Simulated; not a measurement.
## CH$_{3}$BrSn (charge +1): energy and gradient calculation

- system: CH$_{3}$BrSn, charge +1, multiplicity 2
- method: wB97X/x2c-SVPall, UKS, sfX2C

The geometry is that of the parent species in another charge or spin state. The geometry comes from this level: PBE0-D4/def2-TZVP. Figures and captions count atoms from 1; the log counts them from 0 in places.

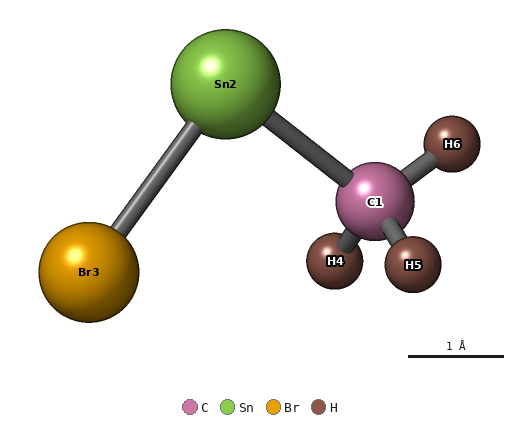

Fig. 1: The input geometry (ball-and-stick view, seen at a tilt; atoms are numbered from 1 in the order of the input). Sticks mark near contacts. Bond lengths as drawn: Br–Sn 2.54 Å, C–H 1.09 Å and C–Sn 2.18 Å.

### Results in brief

| quantity | value |
| --- | --- |
| outcome | converged |
| total energy | −8821.662783 hartree |
| basis functions | 97 |
| largest force | 1.716 eV/Å |
| ⟨S²⟩ | 0.765 |
| SCF solution under orbital rotations | stable |
| hardware | 1 thread of Arm Neoverse V2, 128 GiB of memory available, shared host |
| wall time | 28 s |
| peak memory | 0.52 GiB |

### Input
```yaml
crystal:
  periodic: [false, false, false]
  atoms:
    - {symbol: C, position_ang: [-0.419500, 0.471800, -0.315900]}
    - {symbol: Sn, position_ang: [0.255200, -0.261700, 1.621100]}
    - {symbol: Br, position_ang: [1.776600, -2.031200, 0.627000]}
    - {symbol: H, position_ang: [-0.870300, -0.351000, -0.877500]}
    - {symbol: H, position_ang: [0.443800, 0.825400, -0.886600]}
    - {symbol: H, position_ang: [-1.143600, 1.282700, -0.214300]}
basis:
  gaussian:
    orbitals: x2c-SVPall.json
total_charge: 1
magnetization:
  spin_polarized: true
  initial_magnetization: 1
hamiltonian:
  xc: {name: wB97X}
output:
  forces: true
```

Launch command:
```bash
dft run job.yaml --threads 1 --pin off --max-ram 2610MiB --events-out events.jsonl --progress --plain --runs-dir runs
```

### Log
```
Functional definition: wB97X
  name "wB97X"
  parameter omega = 0.3/bohr
  parameter cx = 0.157706
  parameter cx1 = 0.726479
  parameter cx2 = 1.04760
  parameter cx3 = -5.70635
  parameter cx4 = 13.2794
  parameter css1 = -4.33879
  parameter css2 = 18.2308
  parameter css3 = -31.7430
  parameter css4 = 17.2901
  parameter cos1 = 2.37031
  parameter cos2 = -11.3995
  parameter cos3 = 6.58405
  parameter cos4 = -3.78132
  exchange = spin_sum(e_x_unif_sr(omega)*poly(b97_u_x, 1 - cx, cx1, cx2, cx3, cx4)) + cx*exact_x_sr(omega)
      + exact_x_lr(omega)
  correlation = spin_sum(e_c_pw_same_spin*poly(b97_u_same, 1, css1, css2, css3, css4))
      + integral(e_c_pw_opposite_spin*poly(b97_u_opposite, 1, cos1, cos2, cos3, cos4))
1112 factors; integrals over basis functions are off by at most 1.3e-3 eV
217 factors; integrals over basis functions are off by at most 6.0e-6 eV
mean field evaluation 1: about -240042.4752 eV, gradient 3.4e1 eV
mean field evaluation 2: about -240044.3470 eV, gradient 3.1e1 eV
mean field evaluation 4: about -240049.6367 eV, gradient 1.4e0 eV
mean field evaluation 8: about -240049.6711 eV, gradient 1.5e-1 eV
mean field evaluation 16: about -240049.6733 eV, gradient 4.8e-4 eV
mean field -240049.67333041 eV, -8821.6627833799 hartree, gradient 4.6e-5 eV, S^2 0.765363; 2 other end points of the search recorded, 0 dependent functions left out
the calculation of the forces begins
reference -240049.67330656 eV, -8821.6627825036 hartree; 47, 46 occupied and 50, 51 virtual orbitals, 1112 factors
Total energy: -240049.67330656 eV, -8821.6627825036 hartree
Relativity: scalar
Atom 0 at    -0.419500     0.471800    -0.315900 Å, force    -0.685953     0.775770    -0.880223 eV/Å
Atom 1 at     0.255200    -0.261700     1.621100 Å, force     1.024205    -1.193676    -0.684921 eV/Å
Atom 2 at     1.776600    -2.031200     0.627000 Å, force    -0.624561     0.735513     0.777074 eV/Å
Atom 3 at    -0.870300    -0.351000    -0.877500 Å, force    -0.095572    -0.530720     0.251019 eV/Å
Atom 4 at     0.443800     0.825400    -0.886600 Å, force     0.535683     0.038135     0.242495 eV/Å
Atom 5 at    -1.143600     1.282700    -0.214300 Å, force    -0.153802     0.174977     0.294557 eV/Å
Dipole moment:    -0.698743     0.805710     0.089468 e Å
```

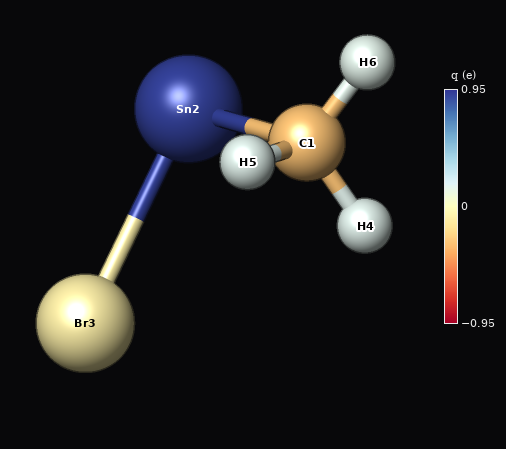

Fig. 2: Mulliken charges, as the colour of each atom (ball-and-stick view, seen at a tilt; atoms are numbered from 1 in the order of the input). By element: C −0.29, Sn +0.91, Br −0.08 and H +0.15 to +0.16 e.
